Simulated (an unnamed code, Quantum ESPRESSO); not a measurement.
# Au(111) under a row of overlayers, part 4 of 9

Which overlayers raise and which lower the work function of Au(111), and does electronegativity predict it?

Quantum ESPRESSO 7.5; plane-wave DFT, PBE, GBRV ultrasoft pseudopotentials; geometry by the unnamed code with PAW datasets.

So far. Step 4 (Projections on atomic orbitals, clean face): The atomic orbitals miss 0.1 % of the occupied states; for empty states the projections can miss much more. Step 5 (Relaxation with the unnamed code, Cl overlayer): The relaxation lowers the energy by 184 meV an atom. Held were the atoms numbered 1, 2 and 3; the forces quoted are those on the free ones.

## Step 6: Ground state, Cl overlayer

Level of this step: plane-wave DFT, PBE, GBRV ultrasoft pseudopotentials (Quantum ESPRESSO 7.5).

Cl.esm.in

```
&control
  prefix = 'Cl.esm'
  outdir = './out'
  pseudo_dir = './pseudo'
  calculation = 'scf'
  tprnfor = .true.
/
&system
  ibrav = 0
  nat = 6
  ntyp = 2
  ecutwfc = 40
  ecutrho = 200
  occupations = 'smearing'
  smearing = 'mv'
  degauss = 0.02
  assume_isolated = 'esm'
  esm_bc = 'bc1'
/
&electrons
  conv_thr = 1e-07
  mixing_beta = 0.4
  electron_maxstep = 120
  mixing_mode = 'local-TF'
/
ATOMIC_SPECIES
  Au  196.9666  au_pbe_v1.uspp.F.UPF
  Cl  35.4500  cl_pbe_v1.4.uspp.F.UPF
CELL_PARAMETERS angstrom
  2.88499566719813 0.00000000000000 0.00000000000000
  1.44249783359907 2.49847953760162 0.00000000000000
  0.00000000000000 0.00000000000000 28.42235639320000
ATOMIC_POSITIONS crystal
  Au  0.666666666667 0.666666666667 -0.213404085646
  Au  0.000000000000 0.000000000000 -0.130526048846
  Au  0.333333333333 0.333333333333 -0.047648012046
  Au  0.666666666667 0.666666666667 0.038850851042
  Au  0.000000000000 -0.000000000000 0.124397287549
  Cl  0.333333333333 0.333333333333 0.213404085646
K_POINTS automatic
  12 12 1 0 0 0
```

On the command line:

```sh
$ OMP_NUM_THREADS=1 mpirun -n 4 pw.x -nk 4 -in Cl.esm.in > Cl.esm.out
```

The log of the run:

```text
[banner, memory and clock lines left out]
Program PWSCF v.7.5 starts

          URL

     Message from routine setup:
     using ibrav=0 with symmetry is DISCOURAGED, use correct ibrav instead

     G-vector sticks info

     bravais-lattice index     =            0
     lattice parameter (alat)  =       5.4519  a.u.
     unit-cell volume          =    1382.5398 (a.u.)^3
     number of atoms/cell      =            6
     number of atomic types    =            2
     number of electrons       =        62.00
     number of Kohn-Sham states=           37
     kinetic-energy cutoff     =      40.0000  Ry
     charge density cutoff     =     200.0000  Ry
     scf convergence threshold =      1.0E-07
     mixing beta               =       0.4000
     number of iterations used =            8  local-TF  mixing
     Exchange-correlation=  SLA  PW   PBX  PBC
                           (   1   4   3   4   0   0   0)

     Effective Screening Medium Method
     Boundary Conditions: Vacuum-Slab-Vacuum
     total charge in unit cell        =   0.0000
     grid points for fit at edges     =        4

     celldm(1)=   5.451852  celldm(2)=   0.000000  celldm(3)=   0.000000
     celldm(4)=   0.000000  celldm(5)=   0.000000  celldm(6)=   0.000000

     crystal axes: (cart. coord. in units of alat)
               a(1) = (   1.000000   0.000000   0.000000 )
               a(2) = (   0.500000   0.866025   0.000000 )
               a(3) = (   0.000000   0.000000   9.851785 )

     reciprocal axes: (cart. coord. in units 2 pi/alat)
               b(1) = (  1.000000 -0.577350  0.000000 )
               b(2) = (  0.000000  1.154701  0.000000 )
               b(3) = (  0.000000  0.000000  0.101504 )

     PseudoPot. # 1 for Au read from file:
     ./pseudo/au_pbe_v1.uspp.F.UPF
     Pseudo is Ultrasoft + core correction, Zval = 11.0
     Generated by new atomic code, or converted to UPF format
     Using radial grid of  985 points,  7 beta functions with:
                l(1) =   0
                l(2) =   0
                l(3) =   1
                l(4) =   1
                l(5) =   2
                l(6) =   2
                l(7) =   3
     Q(r) pseudized with  6 coefficients,  rinner =    1.900   1.900   1.900
                                                       1.900   1.900   1.900
                                                       1.900

     PseudoPot. # 2 for Cl read from file:
     ./pseudo/cl_pbe_v1.4.uspp.F.UPF
     Pseudo is Ultrasoft + core correction, Zval =  7.0
     Generated by new atomic code, or converted to UPF format
     Using radial grid of  909 points,  6 beta functions with:
                l(1) =   0
                l(2) =   0
                l(3) =   1
                l(4) =   1
                l(5) =   2
                l(6) =   2
     Q(r) pseudized with  8 coefficients,  rinner =    1.300   1.300   1.300
                                                       1.300   1.300

     atomic species   valence    mass     pseudopotential
     Au               11.00   196.96660     Au( 1.00)
     Cl                7.00    35.45000     Cl( 1.00)

      6 Sym. Ops. (no inversion) found

   Cartesian axes

     site n.     atom                  positions (alat units)
         1        Au     tau(   1) = (   1.0000000   0.5773503  -2.1024111  )
         2        Au     tau(   2) = (   0.0000000   0.0000000  -1.2859145  )
         3        Au     tau(   3) = (   0.5000000   0.2886751  -0.4694180  )
         4        Au     tau(   4) = (   1.0000000   0.5773503   0.3827502  )
         5        Au     tau(   5) = (   0.0000000   0.0000000   1.2255353  )
         6        Cl     tau(   6) = (   0.5000000   0.2886751   2.1024111  )

     number of k points=    19  Marzari-Vanderbilt smearing, width (Ry)=  0.0200
                       cart. coord. in units 2pi/alat
        k(    1) = (   0.0000000   0.0000000   0.0000000), wk =   0.0138889
        k(    2) = (   0.0000000   0.0962250   0.0000000), wk =   0.0833333
        k(    3) = (   0.0000000   0.1924501   0.0000000), wk =   0.0833333
        k(    4) = (   0.0000000   0.2886751   0.0000000), wk =   0.0833333
        k(    5) = (   0.0000000   0.3849002   0.0000000), wk =   0.0833333
        k(    6) = (   0.0000000   0.4811252   0.0000000), wk =   0.0833333
        k(    7) = (   0.0000000  -0.5773503   0.0000000), wk =   0.0416667
        k(    8) = (   0.0833333   0.1443376   0.0000000), wk =   0.0833333
        k(    9) = (   0.0833333   0.2405626   0.0000000), wk =   0.1666667
        k(   10) = (   0.0833333   0.3367877   0.0000000), wk =   0.1666667
        k(   11) = (   0.0833333   0.4330127   0.0000000), wk =   0.1666667
        k(   12) = (   0.0833333  -0.6254628   0.0000000), wk =   0.1666667
        k(   13) = (   0.1666667   0.2886751   0.0000000), wk =   0.0833333
        k(   14) = (   0.1666667   0.3849002   0.0000000), wk =   0.1666667
        k(   15) = (   0.1666667  -0.6735753   0.0000000), wk =   0.1666667
        k(   16) = (   0.1666667  -0.5773503   0.0000000), wk =   0.0833333
        k(   17) = (   0.2500000  -0.7216878   0.0000000), wk =   0.0833333
        k(   18) = (   0.2500000  -0.6254628   0.0000000), wk =   0.1666667
        k(   19) = (   0.3333333  -0.5773503   0.0000000), wk =   0.0277778

     Dense  grid:    66193 G-vectors     FFT dimensions: (  25,  25, 243)

     Smooth grid:    46885 G-vectors     FFT dimensions: (  24,  24, 225)

     Check: negative core charge=   -0.000006

     Initial potential from superposition of free atoms

     starting charge      61.9994, renormalised to      62.0000

     negative rho (up, down):  1.545E-02 0.000E+00
     Starting wfcs are   49 randomized atomic wfcs

     Self-consistent Calculation

     iteration #  1     ecut=    40.00 Ry     beta= 0.40
     Davidson diagonalization with overlap
     ethr =  1.00E-02,  avg # of iterations =  7.1

     negative rho (up, down):  1.859E-02 0.000E+00

     total energy              =    -608.09466024 Ry
     estimated scf accuracy    <       2.37527963 Ry

     iteration #  2     ecut=    40.00 Ry     beta= 0.40
     Davidson diagonalization with overlap
     ethr =  3.83E-03,  avg # of iterations =  1.0

     negative rho (up, down):  4.388E-02 0.000E+00

     total energy              =    -607.84654671 Ry
     estimated scf accuracy    <       1.89711221 Ry

     iteration #  3     ecut=    40.00 Ry     beta= 0.40
     Davidson diagonalization with overlap
     ethr =  3.06E-03,  avg # of iterations =  1.6

     negative rho (up, down):  2.575E-02 0.000E+00

[...]
-5.7150  -4.5284  -2.1589  -0.2331   0.4869

          k = 0.0000 0.3849 0.0000 (  5922 PWs)   bands (ev):

   -20.3412 -13.0597 -12.6299 -12.3845 -12.1269 -11.9297 -11.8249 -11.4781
   -10.9200 -10.6739 -10.4204 -10.2719 -10.1568 -10.1431  -9.7768  -9.6527
    -9.6239  -9.1775  -9.0895  -8.9702  -8.6906  -8.5573  -8.5093  -8.4916
    -8.3608  -8.2461  -8.1860  -8.0539  -8.0139  -7.8573  -6.9226  -6.0229
    -5.4840  -3.8145  -1.0108   0.6694   0.7754

          k = 0.0000 0.4811 0.0000 (  5864 PWs)   bands (ev):

   -19.9082 -12.8981 -12.6577 -12.4226 -12.3138 -12.1215 -11.9823 -11.7019
   -11.0881 -10.8174 -10.6225 -10.5646 -10.2729  -9.9403  -9.7021  -9.5540
    -9.0477  -8.9758  -8.5896  -8.4160  -8.1289  -8.1037  -8.0223  -7.9167
    -7.8157  -7.6865  -7.6448  -7.5656  -7.3234  -6.8664  -6.2334  -5.9709
    -4.4388  -2.7580  -2.1884  -1.4845  -0.6239

          k = 0.0000-0.5774 0.0000 (  5804 PWs)   bands (ev):

   -19.7308 -12.8941 -12.7213 -12.4516 -12.3835 -12.1991 -12.0371 -11.7859
   -11.2652 -10.9408 -10.7062 -10.6431 -10.3167  -9.7558  -9.7341  -9.4275
    -9.0552  -8.7596  -8.3898  -8.3894  -8.0333  -7.9259  -7.8459  -7.7465
    -7.6594  -7.4529  -7.3646  -7.3638  -6.3088  -6.0363  -5.1251  -4.7840
    -4.5562  -4.1633  -2.4992  -1.9138  -1.5298

          k = 0.0833 0.1443 0.0000 (  5981 PWs)   bands (ev):

   -21.3724 -14.7152 -13.9153 -13.0097 -12.5511 -12.4773 -11.0292 -10.8831
   -10.7949 -10.5833 -10.5148 -10.3591 -10.2064 -10.1867 -10.1348 -10.0957
   -10.0630  -9.9090  -9.7798  -9.6785  -9.5746  -9.2978  -9.2149  -9.0010
    -8.8360  -8.7465  -8.4353  -8.2313  -8.0177  -7.8731  -7.0587  -6.3668
    -5.3691  -5.3152  -3.5279  -1.1624  -0.4060

          k = 0.0833 0.2406 0.0000 (  5932 PWs)   bands (ev):

   -21.0112 -13.9789 -13.2445 -12.4250 -12.0522 -11.9003 -11.3337 -11.0933
   -11.0107 -10.8945 -10.6218 -10.4636 -10.3358 -10.2537 -10.1085 -10.0369
    -9.8886  -9.6317  -9.5942  -9.4203  -9.3468  -9.1867  -9.0611  -8.9398
    -8.7075  -8.6672  -8.4343  -8.1915  -8.0494  -7.5993  -7.4945  -6.4014
    -5.7608  -4.7202  -2.5690  -0.5378   0.1930

          k = 0.0833 0.3368 0.0000 (  5910 PWs)   bands (ev):

   -20.5377 -13.1738 -12.6424 -12.2026 -11.9542 -11.7065 -11.5849 -11.3016
   -10.9804 -10.7787 -10.6662 -10.3784 -10.2723 -10.1567 -10.0728  -9.9610
    -9.7388  -9.5111  -9.4178  -9.2085  -9.0714  -8.8663  -8.6958  -8.5709
    -8.3947  -8.3576  -8.1826  -8.0982  -8.0007  -7.8945  -7.0638  -6.1790
    -5.7331  -4.0833  -1.3394   0.3709   1.0740

          k = 0.0833 0.4330 0.0000 (  5883 PWs)   bands (ev):

   -20.0584 -12.7916 -12.4716 -12.2657 -12.1569 -11.9194 -11.7728 -11.5541
   -11.0129 -10.7400 -10.4887 -10.4160 -10.2643 -10.1356  -9.9255  -9.6171
    -9.5316  -9.1820  -9.0093  -8.9139  -8.5638  -8.5158  -8.4667  -8.2823
    -8.0432  -7.9677  -7.8144  -7.5150  -7.3596  -7.0992  -6.5058  -6.2054
    -4.7605  -3.1132  -0.9715  -0.4203   0.3696

          k = 0.0833-0.6255 0.0000 (  5845 PWs)   bands (ev):

   -19.7398 -12.7562 -12.5799 -12.3191 -12.2623 -12.0529 -11.8723 -11.7031
   -11.1573 -10.9290 -10.7128 -10.5662 -10.3068 -10.0339  -9.6745  -9.5887
    -9.1780  -8.8784  -8.7297  -8.3795  -8.2968  -8.1592  -8.0156  -7.9702
    -7.8753  -7.7620  -7.6183  -7.2303  -6.6752  -6.0196  -5.5142  -4.8006
    -3.7433  -3.3353  -2.3790  -1.7180  -1.3713

          k = 0.1667 0.2887 0.0000 (  5921 PWs)   bands (ev):

   -20.6076 -13.1936 -12.6098 -11.9903 -11.6190 -11.5757 -11.3593 -11.2875
   -11.1146 -10.9811 -10.8061 -10.6424 -10.5730 -10.3969 -10.2841  -9.9544
    -9.8404  -9.7149  -9.4980  -9.1328  -9.0974  -8.9401  -8.7389  -8.5389
    -8.3512  -8.3094  -8.1472  -8.0955  -8.0322  -7.8545  -7.0790  -6.4168
    -5.7896  -4.1432  -1.4517   0.2417   0.9428

          k = 0.1667 0.3849 0.0000 (  5913 PWs)   bands (ev):

   -20.1463 -12.5315 -12.2191 -11.9604 -11.8026 -11.6117 -11.4230 -11.2105
   -11.0051 -10.9197 -10.7057 -10.5712 -10.3991 -10.2253 -10.1050 -10.0446
    -9.8793  -9.7287  -9.4473  -9.2340  -9.0998  -8.9231  -8.6341  -8.4253
    -8.0038  -7.9617  -7.8379  -7.4743  -7.2575  -7.0960  -6.9141  -6.1635
    -4.8258  -3.2414  -0.2588   0.7315   1.1373

          k = 0.1667-0.6736 0.0000 (  5876 PWs)   bands (ev):

   -19.7576 -12.3944 -12.2619 -11.9857 -11.8644 -11.7377 -11.5415 -11.3674
   -11.0668 -10.8612 -10.7407 -10.5049 -10.3014 -10.1661 -10.0402  -9.8249
    -9.5682  -9.4000  -9.1859  -9.0757  -8.7413  -8.6372  -8.5758  -8.2684
    -7.9292  -7.8904  -7.6990  -7.3858  -7.1647  -6.0244  -5.5579  -4.6797
    -3.3806  -2.0538  -1.7705  -1.2322  -0.3512

          k = 0.1667-0.5774 0.0000 (  5872 PWs)   bands (ev):

   -19.6009 -12.3954 -12.3265 -12.0493 -11.8727 -11.7882 -11.5399 -11.4524
   -11.0819 -11.0036 -10.8223 -10.4808 -10.2794 -10.2308  -9.9251  -9.6439
    -9.5802  -9.1786  -9.0073  -8.8717  -8.5742  -8.4488  -8.1724  -8.1422
    -8.0428  -7.9325  -7.7930  -7.4783  -7.1148  -4.4826  -4.2375  -3.8463
    -3.4586  -3.0733  -2.1883  -1.4391  -1.2991

          k = 0.2500-0.7217 0.0000 (  5889 PWs)   bands (ev):

   -19.7664 -12.1156 -12.0474 -11.7782 -11.6195 -11.4239 -11.3433 -11.1589
   -10.9947 -10.8613 -10.7898 -10.5307 -10.4915 -10.3137 -10.0540  -9.9328
    -9.8751  -9.7280  -9.5445  -9.3328  -9.0461  -8.9335  -8.7375  -8.2972
    -8.1313  -7.8731  -7.7304  -7.5974  -7.1542  -6.0175  -5.5308  -4.6423
    -3.3776  -1.9828  -0.5028  -0.4081   0.1938

          k = 0.2500-0.6255 0.0000 (  5886 PWs)   bands (ev):

   -19.5247 -12.0491 -11.9760 -11.6625 -11.5306 -11.4701 -11.2675 -11.1978
   -11.0125 -10.9182 -10.7392 -10.5674 -10.3397 -10.2620 -10.0048  -9.9186
    -9.7067  -9.6010  -9.4926  -9.2146  -9.0208  -8.8843  -8.5814  -8.4346
    -8.1361  -8.0266  -7.8888  -7.7675  -7.0623  -4.5504  -3.8556  -2.9147
    -2.7486  -2.0515  -1.8116  -1.0471  -0.5176

          k = 0.3333-0.5774 0.0000 (  5904 PWs)   bands (ev):

   -19.4366 -11.7830 -11.7752 -11.7572 -11.3212 -11.2975 -11.2787 -11.0929
   -11.0853 -10.9297 -10.5095 -10.4081 -10.3944 -10.2189 -10.1096  -9.8724
    -9.8668  -9.8643  -9.3415  -9.2947  -9.1321  -9.0527  -9.0029  -8.2744
    -8.1489  -8.1335  -8.0434  -7.9426  -7.0211  -3.1093  -3.0974  -3.0400
    -2.5168  -2.4829  -1.2729  -0.8592  -0.8388

     the Fermi energy is    -5.9508 ev

!    total energy              =    -608.15162171 Ry
     estimated scf accuracy    <       0.00000002 Ry
     smearing contrib. (-TS)   =      -0.00043034 Ry
     internal energy E=F+TS    =    -608.15119137 Ry

     The total energy is F=E-TS. E is the sum of the following terms:
     one-electron contribution =   16339.48461438 Ry
     hartree contribution      =   -8143.04392162 Ry
     xc contribution           =    -320.58662625 Ry
     ewald contribution        =   -8484.00525788 Ry

     convergence has been achieved in  36 iterations

     negative rho (up, down):  1.554E-02 0.000E+00

     Forces acting on atoms (cartesian axes, Ry/au):

     atom    1 type  1   force =     0.00000000    0.00000000   -0.01880479
     atom    2 type  1   force =     0.00000000    0.00000000    0.00519299
     atom    3 type  1   force =    -0.00000000   -0.00000000    0.01352909
     atom    4 type  1   force =     0.00000000    0.00000000    0.00038912
     atom    5 type  1   force =     0.00000000    0.00000000    0.00039785
     atom    6 type  2   force =     0.00000000    0.00000000   -0.00064517

     Total force =     0.023756     Total SCF correction =     0.000416

     XML data file, charge density, pseudopotentials, collected wavefunctions

Note: The following floating-point exceptions are signalling: IEEE_DIVIDE_BY_ZERO IEEE_UNDERFLOW_FLAG IEEE_DENORMAL
Note: The following floating-point exceptions are signalling: IEEE_DIVIDE_BY_ZERO IEEE_UNDERFLOW_FLAG IEEE_DENORMAL
Note: The following floating-point exceptions are signalling: IEEE_DIVIDE_BY_ZERO IEEE_UNDERFLOW_FLAG IEEE_DENORMAL
Note: The following floating-point exceptions are signalling: IEEE_DIVIDE_BY_ZERO IEEE_UNDERFLOW_FLAG IEEE_DENORMAL
```

Numbers from this step:

| Item | Value |
| --- | --- |
| free energy | -8274.3243 eV |
| Fermi energy | -5.951 eV |
| vacuum line at the lower end of the cell, over the Fermi level | 5.196 eV |
| vacuum line at the upper end of the cell, over the Fermi level | 6.706 eV |

The potential energy, planar mean oscillates, so the rows of the table below give means over windows of 2.46 Å about each position, cut where the curve ends. Its maxima inside the range that stand out by 2 % of the span (Å: eV): -6.1: -1.84, -4.9: 0.429, -3.7: -2.19, -2.6: 0.332, -1.4: -2.10, -0.1: 1.06, 1.1: -2.12, 2.3: 1.11, 3.5: -1.85, 4.9: 3.31. Its minima: -6.4: -2.51, -5.6: -2.70, -4.1: -3.00, -3.3: -3.01, -1.8: -2.92, -0.9: -2.90, 0.7: -2.88, 1.5: -2.89, 3.2: -2.55, 4.0: -2.64, 6.1: -18.5.

Electrostatic potential energy of an electron; zero at the Fermi level. Table of potential energy, planar mean by z; means over each step:

```csv
z (Å),"potential energy, planar mean (eV)"
-12.92,5.20
-10.46,5.19
-8.00,3.96
-5.54,-1.62
-3.08,-1.88
-0.62,-1.54
1.84,-1.48
4.30,-0.400
6.76,-2.80
9.22,6.69
11.68,6.71
14.14,6.71
```

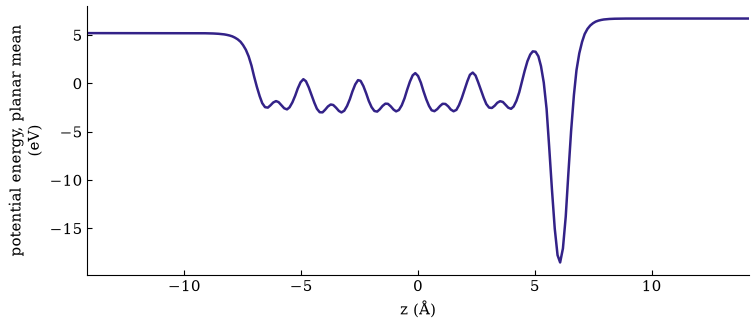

Potential energy, planar mean, plotted against z.

The covered face stands at 6.71 eV against 5.33 eV when clean.

Inside the slab this potential holds the local part of the pseudopotentials, which can be repulsive at the nuclei; only its value in the vacuum has a meaning of its own.

(Continued in part 5 of 9.)

[Logs are printed without paths, hosts, clocks, repeated set-up lines and the standing remarks that a program may print on its own settings, such as how far it seeks lower states.]

[Hosts, paths, dates, database ids (printed as entryN), source tags and the programs' standing remarks are cut or masked in the printed files.]

[Maps of the electrostatic potential energy from the unnamed code leave out the sawtooth potential of an applied field or a dipole correction, so their vacuum need not be flat; planar profiles and work functions include it.]
